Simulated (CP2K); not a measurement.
# Near-edge X-ray absorption of succinimide by TDDFT

Where do the core excitations of succinimide lie (O K edge), and which settings decide that?

Method: linear-response TDDFT with core-valence separation, all-electron GAPW, in CP2K 2026.2.

## 1. Starting point

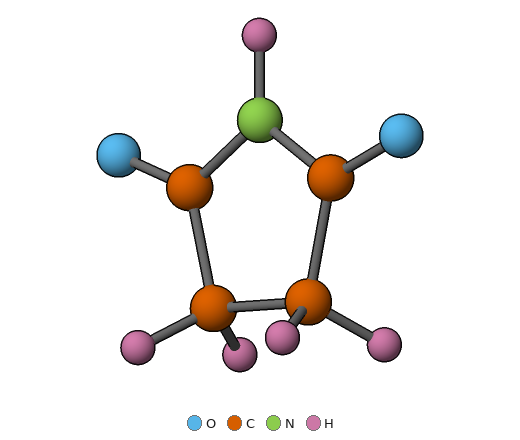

The cell as given, tilted (oxygen blue, carbon orange, nitrogen green, hydrogen pink).

Bond lengths: O1–C2 1.219 Å, C2–C3 1.500 Å, C3–C4 1.522 Å, C4–C5 1.500 Å, C5–O6 1.219 Å, C2–N7 1.354 Å, C5–N7 1.354 Å, C3–H8 1.094 Å, C3–H9 1.094 Å, C4–H10 1.094 Å, C4–H11 1.094 Å, N7–H12 1.007 Å. Angles: O1–C2–C3 125.6°, O1–C2–N7 125.4°, C3–C2–N7 109.0°, C2–C3–C4 104.3°, C2–C3–H8 109.9°, C2–C3–H9 109.9°, C4–C3–H8 111.4°, C4–C3–H9 111.4°, H8–C3–H9 109.7°, C3–C4–C5 104.3°, C3–C4–H10 111.4°, C3–C4–H11 111.4°, C5–C4–H10 109.9°, C5–C4–H11 109.9°.

## 2. Relaxing the start structure

The start structure is a rough guess, built from the bonding pattern.

The input, run.inp:

```
&GLOBAL
  PROJECT mol
  RUN_TYPE GEO_OPT
  PRINT_LEVEL LOW
  PREFERRED_DIAG_LIBRARY SCALAPACK
&END GLOBAL
&MOTION
  &GEO_OPT
    OPTIMIZER BFGS
    MAX_ITER 60
    MAX_FORCE 6.0E-4
    MAX_DR 6.0E-3
    RMS_DR 3.0E-3
  &END GEO_OPT
&END MOTION
&FORCE_EVAL
  &DFT
    BASIS_SET_FILE_NAME BASIS_MOLOPT_UZH
    POTENTIAL_FILE_NAME POTENTIAL_UZH
    CHARGE 0
    &MGRID
      CUTOFF 320
      REL_CUTOFF 40
    &END MGRID
    &SCF
      EPS_SCF 1.0E-6
      MAX_SCF 60
    &END SCF
    &XC
      &XC_FUNCTIONAL PBE
      &END XC_FUNCTIONAL
    &END XC
  &END DFT
  &SUBSYS
    &CELL
      ABC 12 12 12
      PERIODIC XYZ
    &END CELL
    &TOPOLOGY
      &CENTER_COORDINATES
      &END CENTER_COORDINATES
    &END TOPOLOGY
    &COORD
      O     2.365200    0.408700    0.696100
      C     1.195900    0.281700    0.374200
      C     0.567400   -0.974700   -0.150900
      C    -0.886800   -0.595600   -0.392000
      C    -0.966700    0.845500    0.015500
      O    -1.969200    1.538700   -0.022800
      N     0.255100    1.254200    0.433600
      H     0.653700   -1.773300    0.591400
      H     1.059800   -1.278400   -1.079100
      H    -1.562900   -1.195400    0.223800
      H    -1.156800   -0.700500   -1.446700
      H     0.445200    2.189200    0.756900
    &END COORD
    &KIND O
      BASIS_SET TZV2P-MOLOPT-PBE-GTH-q6
      POTENTIAL GTH-PBE-q6
    &END KIND
    &KIND C
      BASIS_SET TZV2P-MOLOPT-PBE-GTH-q4
      POTENTIAL GTH-PBE-q4
    &END KIND
    &KIND N
      BASIS_SET TZV2P-MOLOPT-PBE-GTH-q5
      POTENTIAL GTH-PBE-q5
    &END KIND
    &KIND H
      BASIS_SET TZV2P-MOLOPT-PBE-GTH-q1
      POTENTIAL GTH-PBE-q1
    &END KIND
  &END SUBSYS
&END FORCE_EVAL
```

Started as:

```bash
$ OMP_NUM_THREADS=4 cp2k.psmp -i run.inp -o run.out
```

Numbers of over 12 decimals in the logs are rounded to 6 here.

What it wrote:

```text
 [... set-up and first SCF ...]
    16 DIIS/Diag.  0.80E-06    0.7     0.00000053       -67.7451483323 -8.38E-13
  *** SCF run converged in    16 steps ***
  Electronic density on regular grids:        -37.9999999793        0.0000000207
  Core density on regular grids:               37.9999999979       -0.0000000021
  Total charge density on r-space grids:        0.0000000187
  Total charge density g-space grids:           0.0000000187
  Overlap energy of the core charge distribution:               2.14477e-06
[...]
Total charge density on r-space grids:        0.0000000478
  Total charge density g-space grids:           0.0000000478
  Overlap energy of the core charge distribution:               1.92099e-06
  Self energy of the core charge distribution:               -168.289229
  Core Hamiltonian energy:                                     50.249357
  Hartree energy:                                              68.594414
  Exchange-correlation energy:                                -18.306183
  Total energy:                                               -67.751640
 ENERGY| Total FORCE_EVAL ( QS ) energy [hartree]            -67.751640
```

It took 2 min on 4 threads of Arm Neoverse V2, shared host; peak memory 1.1 GiB; 5.1 min of CPU time.

The optimisation converged. Bond lengths (Å): O1–C2 1.219, C2–C3 1.527, C2–N7 1.394, C3–C4 1.537, C4–C5 1.528, C5–O6 1.219, C5–N7 1.393, C–H 1.097, N–H 1.018.

## 3. O K edge, PBEh(45%), aug-cc-pVDZ

One atom of each bonding pattern is excited: O1 (bonded to C), counted 2 times.

The input, run.inp:

```
&GLOBAL
  PROJECT mol
  RUN_TYPE ENERGY
  PRINT_LEVEL LOW
  PREFERRED_DIAG_LIBRARY SCALAPACK
&END GLOBAL
&FORCE_EVAL
  &DFT
    BASIS_SET_FILE_NAME EMSL_BASIS_SETS
    POTENTIAL_FILE_NAME POTENTIAL
    AUTO_BASIS RI_XAS MEDIUM
    CHARGE 0
    &MGRID
      CUTOFF 300
      REL_CUTOFF 50
      NGRIDS 5
    &END MGRID
    &QS
      METHOD GAPW
    &END QS
    &POISSON
      PERIODIC NONE
      PSOLVER WAVELET
    &END POISSON
    &SCF
      SCF_GUESS ATOMIC
      EPS_SCF 1.0E-07
      MAX_SCF 60
    &END SCF
    &XC
      &XC_FUNCTIONAL
        &HYB_GGA_XC_PBEH
          _BETA 0.45
        &END HYB_GGA_XC_PBEH
      &END XC_FUNCTIONAL
      &HF
        FRACTION 0.45
        &MEMORY
          MAX_MEMORY 6000
        &END MEMORY
      &END HF
    &END XC
    &XAS_TDP
      &DONOR_STATES
        DEFINE_EXCITED BY_INDEX
        ATOM_LIST 1
        STATE_TYPES 1s
        N_SEARCH 7
        LOCALIZE
      &END DONOR_STATES
      TAMM_DANCOFF T
      N_EXCITED 30
      GRID O 150 200
      &KERNEL
        RI_REGION 3
        &XC_FUNCTIONAL
          &HYB_GGA_XC_PBEH
            _BETA 0.45
          &END HYB_GGA_XC_PBEH
        &END XC_FUNCTIONAL
        &EXACT_EXCHANGE
          FRACTION 0.45
        &END EXACT_EXCHANGE
      &END KERNEL
    &END XAS_TDP
    &LOCALIZE
    &END LOCALIZE
  &END DFT
  &SUBSYS
    &CELL
      ABC 13 13 13
      PERIODIC NONE
    &END CELL
    &TOPOLOGY
      &CENTER_COORDINATES
      &END CENTER_COORDINATES
    &END TOPOLOGY
    &COORD
      O     2.404292    0.432335    0.695895
      C     1.240514    0.267486    0.373675
      C     0.565274   -0.997276   -0.150823
      C    -0.902342   -0.609526   -0.390511
      C    -1.004743    0.862573    0.006108
      O    -1.979351    1.593951   -0.020965
      N     0.262474    1.259054    0.428292
      H     0.694950   -1.792940    0.593934
      H     1.090014   -1.324375   -1.057674
      H    -1.613985   -1.183957    0.215856
      H    -1.220323   -0.713757   -1.435758
      H     0.463225    2.206434    0.741970
    &END COORD
    &KIND O
      BASIS_SET aug-cc-pVDZ
      POTENTIAL ALL
    &END KIND
    &KIND C
      BASIS_SET aug-cc-pVDZ
      POTENTIAL ALL
    &END KIND
    &KIND N
      BASIS_SET aug-cc-pVDZ
      POTENTIAL ALL
    &END KIND
    &KIND H
      BASIS_SET aug-cc-pVDZ
      POTENTIAL ALL
    &END KIND
  &END SUBSYS
&END FORCE_EVAL
```

What it wrote:

```text
[banner, memory and clock lines left out]
 [... set-up lines ...]
 [... banner ...]
 TOTAL NUMBERS AND MAXIMUM NUMBERS
  Total number of            - Atomic kinds:                                   4
                             - Atoms:                                         12
                             - Shell sets:                                    81
                             - Shells:                                        88
                             - Primitive Cartesian functions:                154
                             - Cartesian basis functions:                    220
                             - Spherical basis functions:                    206
  Maximum angular momentum of the orbital basis functions:                     2
 SCF PARAMETERS         Density guess:                                    ATOMIC
                        max_scf:                                              60
                        max_scf_history:                                       0
                        max_diis:                                              4
                        eps_scf:                                        1.00E-07
                        eps_scf_history:                                0.00E+00
                        eps_diis:                                       1.00E-01
                        eps_eigval:                                     1.00E-05
                        level_shift [a.u.]:                             0.000000
                        Mixing method:                           DIRECT_P_MIXING
                        No outer SCF
 Extrapolation method: initial_guess
 Number of electrons:                                                         52
 Number of occupied orbitals:                                                 26
 Number of molecular orbitals:                                                26
 Number of orbital functions:                                                206
 Number of independent orbital functions:                                    206
 SCF WAVEFUNCTION OPTIMIZATION
  Step     Update method      Time    Convergence         Total energy    Change
     1 P_Mix/Diag. 0.40E+00   10.2     0.46352420      -362.3552894743 -3.62E+02
     2 P_Mix/Diag. 0.40E+00    1.8     0.25742176      -361.2998600797  1.06E+00
     3 P_Mix/Diag. 0.40E+00    1.8     0.16878645      -360.8226024456  4.77E-01
     4 P_Mix/Diag. 0.40E+00    1.9     0.10822650      -360.5955138394  2.27E-01
     5 P_Mix/Diag. 0.40E+00    1.9     0.06946234      -360.4812904449  1.14E-01
     6 DIIS/Diag.  0.49E-02    1.9     0.05964980      -360.4209391582  6.04E-02
     7 DIIS/Diag.  0.14E-02    1.9     0.00112520      -360.3426523590  7.83E-02
     8 DIIS/Diag.  0.95E-03    1.9     0.00151251      -360.3426600151 -7.66E-06
     9 DIIS/Diag.  0.91E-03    1.8     0.00054733      -360.3426620437 -2.03E-06
    10 DIIS/Diag.  0.35E-03    1.8     0.00030375      -360.3426624642 -4.20E-07
    11 DIIS/Diag.  0.62E-04    1.9     0.00003843      -360.3426626138 -1.50E-07
    12 DIIS/Diag.  0.19E-04    1.8     0.00000877      -360.3426626182 -4.45E-09
    13 DIIS/Diag.  0.91E-05    1.9     0.00000458      -360.3426626184 -2.09E-10
    14 DIIS/Diag.  0.23E-05    1.9     0.00000094      -360.3426626185 -4.68E-11
    15 DIIS/Diag.  0.47E-06    1.9     0.00000029      -360.3426626185 -5.40E-12
    16 DIIS/Diag.  0.31E-06    1.9     0.00000013      -360.3426626185 -8.53E-13
    17 DIIS/Diag.  0.12E-06    1.9     0.00000006      -360.3426626185  8.53E-13
  *** SCF run converged in    17 steps ***
  Electronic density on regular grids:        -38.9772488115       13.0227511885
  Core density on regular grids:               52.0000000000       -0.0000000000
  Hard and soft densities (Lebedev):         -253.4704088229     -240.4476570586
  Total Rho_soft + Rho1_hard - Rho1_soft      -52.0000005758
  Total charge density (r-space):              -0.0000005758
  Total Rho_soft + Rho0_soft (g-space):        -0.0000006680
  Overlap energy of the core charge distribution:               6.4589e-06
  Self energy of the core charge distribution:               -317.123173
  Core Hamiltonian energy:                                    -47.288595
  Hartree energy:                                             109.031556
  Exchange-correlation energy:                                -11.182211
  Hartree-Fock Exchange energy:                               -20.507965
  GAPW| Exc from hard and soft atomic rho1:                   -15.593363
  GAPW| local Eh = 1 center integrals:                        -57.678918
  Total energy:                                              -360.342663
  !===========================================================================!
  !                              XAS TDP                                      !
  !    Starting TDDFPT driven X-rays absorption spectroscopy calculations     !
  !===========================================================================!
  # Create and initialize the XAS_TDP environment
 LOCALIZE| The spread relative to a set of orbitals is computed
 LOCALIZE| Orbitals to be localized: Those with index between          1 and        7
 LOCALIZE| Spread defined by the Berry phase operator
 LOCALIZE| Optimal unitary transformation generated by Jacobi algorithm
  XAS_TDP| Reference calculation: Restricted Closed-Shell Kohn-Sham
  XAS_TDP| Tamm-Dancoff Approximation (TDA): On
  XAS_TDP| Transition Dipole Representation: VELOCITY
  XAS_TDP| EPS_PGF_XAS: 1.0E-05 (= EPS_PGF_ORB)
  XAS_TDP| EPS_FILTER: 1.0E-10
  XAS_TDP| Radial Grid(s) Info: Kind,  na,  nr
                                   O, 150, 200
  XAS_TDP| RI Region's Radius:  3.00 Ang
  XAS_TDP| XC Kernel Functional(s) used for the kernel:
 [... set-up lines ...]
  XAS_TDP| Exact Exchange Kernel: Yes
  EXACT_EXCHANGE| Scale: 0.450
  EXACT_EXCHANGE| Potential : Coulomb
  EXACT_EXCHANGE| EPS_SCREENING: 1.0E-08
  XAS_TDP| Overlap matrix occupation:  1.00
  # Localizing core orbitals for better identification
    Spread Functional     sum_in -w_i ln(|z_in|^2)    sum_in w_i(1-|z_in|^2)
                          sum_in w_i(1-|z_in|^2)/n
    Initial Spread (Berry) :                 6.0170840852        5.7848787252
                                             0.8264112465
    Localization by iterative Jacobi rotation
    Localization  for spin   1 converged in      3 iterations
    Spread Functional     sum_in -w_i ln(|z_in|^2)    sum_in w_i(1-|z_in|^2)
                          sum_in w_i(1-|z_in|^2)/n
    Total Spread (Berry) :                   0.5715139056        0.5709747413
                                             0.0815678202
  # Diagonalize localized MOs wrt the KS matrix in the subspace of each excited
    atom for better donor state identification.
  # Assign the relevant subset of the    7  lowest energy MOs to excited atoms
                    Associated    Associated        Distance to   MO spread (Ang^2)
  Spin  MO index    atom index     atom kind    MO center (Ang)   -w_i ln(|z_ij|^2)
     1         1             1             O          1.302E-04           1.498E-02
  # Integrating the xc kernel on the atomic grids ...
      Excited atom, natoms in RI_REGION:
                 1                    7
  # Computing the RI 3-center Coulomb integrals ...
  # Computing the RI 3-center Exchange integrals for batch    1(/   1) of 1 atoms of kind: O
  # Start of calculations for donor state of type 1s for atom   1 of kind O
    The following localized MO(s) have been associated with the donor state(s)
    based on the overlap with the components of a minimal STO basis:
                                             Spin   MO index     overlap(sum)
                                                1          1          0.99540
    The next best overlap for spin 1 is 0.00000 for MO with index    1
    Mulliken population analysis retricted to the associated MO(s) yields:
                                                  Spin  MO index     charge
                                                     1         1      0.996
    Calculations done:
    First singlet XAS excitation energy (eV):                527.295010
  !===========================================================================!
  !     End of TDDFPT driven X-rays absorption spectroscopy calculations      !
  !===========================================================================!
 ENERGY| Total FORCE_EVAL ( QS ) energy [hartree]           -360.342663
```

Wall time 45 s (4 threads); peak memory 2.3 GiB; 2.2 min of CPU time.

206 basis functions. The leading line of an atom is its first one with 35 % of the strongest within 2.5 eV of its lowest line over the strength cut. The first lines with a strength over 0.0015, states within 0.01 eV together:

```
                     atom  energy (eV)  states  strength, one atom
O1 (bonded to C), 2 alike       527.29       1              0.0388
                                531.98       1              0.0022
                                533.48       1              0.0018
                                534.08       1              0.0057
                                534.47       1              0.0018
                                534.63       1              0.0031
                                535.81       1              0.0016
```

On this uncorrected scale the thresholds (GW2X ionisation energy less its shift, from the run below) lie at O1 533.1 eV; lines above them are discretised continuum.

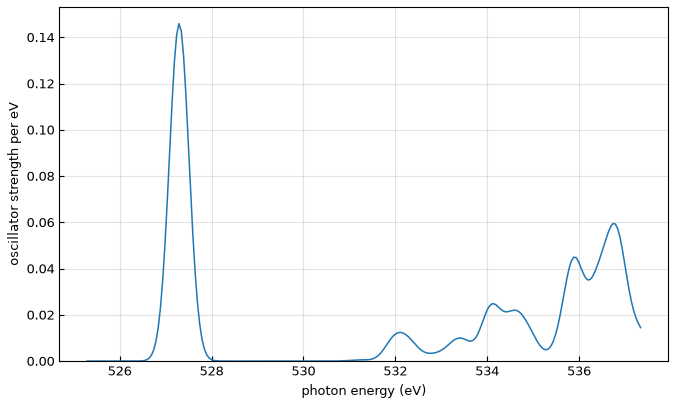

The O K spectrum of all atoms, Gaussian full width 0.5 eV.

## 4. GW2X correction, O K edge

Changed: GW2X switched on. The orbitals of the earlier run with this functional and basis are copied in, so most of the SCF is skipped.

Edit run.inp of step 3 so:

```diff
@@ -25,3 +25,3 @@
     &SCF
-      SCF_GUESS ATOMIC
+      SCF_GUESS RESTART
       EPS_SCF 1.0E-07
@@ -64,2 +64,4 @@
       &END KERNEL
+      &GW2X
+      &END GW2X
     &END XAS_TDP
```

What it wrote:

```text
 [... SCF ...]
 Total energy:                                              -360.342663
 [...]
  # Start of calculations for donor state of type 1s for atom   1 of kind O
    The following localized MO(s) have been associated with the donor state(s)
    based on the overlap with the components of a minimal STO basis:
                                             Spin   MO index     overlap(sum)
                                                1          1          0.99540
    The next best overlap for spin 1 is 0.00000 for MO with index    1
    Mulliken population analysis retricted to the associated MO(s) yields:
                                                  Spin  MO index     charge
                                                     1         1      0.996
    - GW2X correction for donor MO with spin  1 and MO index    1:
                             iteration                convergence (eV)
                                     1                       16.362103
                                     2                        5.162046
                                     3                        0.166285
                                     4                        0.000137
      Final GW2X shift for this donor MO (eV):   4.830133
    Calculations done:
    First singlet XAS excitation energy (eV):                532.125142
    Ionization potentials for XPS (GW2X):                    537.884555
  !===========================================================================!
  !     End of TDDFPT driven X-rays absorption spectroscopy calculations      !
  !===========================================================================!
 ENERGY| Total FORCE_EVAL ( QS ) energy [hartree]           -358.632379
```

The job ended after 16 s (4 threads; peak memory 2.4 GiB).

The closing ENERGY line (-358.632 Ha) differs from the SCF total energy (-360.343 Ha); it is printed after the GW2X step and isn't used here.

Against PBEh(45%) in aug-cc-pVDZ, the leading line moves by +4.83 eV, to 532.12 eV.

```
atom  GW2X shift (eV)  core ionisation energy (eV)  leading line (eV)  term value (eV)
  O1             4.83                       537.88             532.12             5.76
```

## 5. Another functional, O K edge

Changed: functional from PBEh(45%) to PBE0.

Edit run.inp of step 3 so:

```diff
@@ -32,3 +32,2 @@
         &HYB_GGA_XC_PBEH
-          _BETA 0.45
         &END HYB_GGA_XC_PBEH
@@ -36,3 +35,3 @@
       &HF
-        FRACTION 0.45
+        FRACTION 0.25
         &MEMORY
@@ -57,3 +56,2 @@
           &HYB_GGA_XC_PBEH
-            _BETA 0.45
           &END HYB_GGA_XC_PBEH
@@ -61,3 +59,3 @@
         &EXACT_EXCHANGE
-          FRACTION 0.45
+          FRACTION 0.25
         &END EXACT_EXCHANGE
```

What it wrote:

```text
 [... SCF ...]
 Total energy:                                              -360.327429
 [...]
  # Start of calculations for donor state of type 1s for atom   1 of kind O
    The following localized MO(s) have been associated with the donor state(s)
    based on the overlap with the components of a minimal STO basis:
                                             Spin   MO index     overlap(sum)
                                                1          1          0.99451
    The next best overlap for spin 1 is 0.00000 for MO with index    1
    Mulliken population analysis retricted to the associated MO(s) yields:
                                                  Spin  MO index     charge
                                                     1         1      0.995
    Calculations done:
    First singlet XAS excitation energy (eV):                519.443350
  !===========================================================================!
  !     End of TDDFPT driven X-rays absorption spectroscopy calculations      !
  !===========================================================================!
 ENERGY| Total FORCE_EVAL ( QS ) energy [hartree]           -360.327429
```

The job ended after 45 s (4 threads; peak memory 2.3 GiB).

Against PBEh(45%) in aug-cc-pVDZ, the leading line moves by -7.85 eV, to 519.44 eV; the strength of O1's goes from 0.0388 to 0.0313. The next line of O1 over the strength cut lies 3.44 eV higher, against 4.69.

(Part 1 of 2 ends here.)

[Banner, clock and machine lines of the logs are left out without a mark of their own.]

[Logs are printed without paths, hosts, clocks, repeated set-up lines and the standing remarks that a program may print on its own settings, such as how far it seeks lower states.]

[Hosts, paths, dates, database ids (printed as entryN), source tags and the programs' standing remarks are cut or masked in the printed files.]
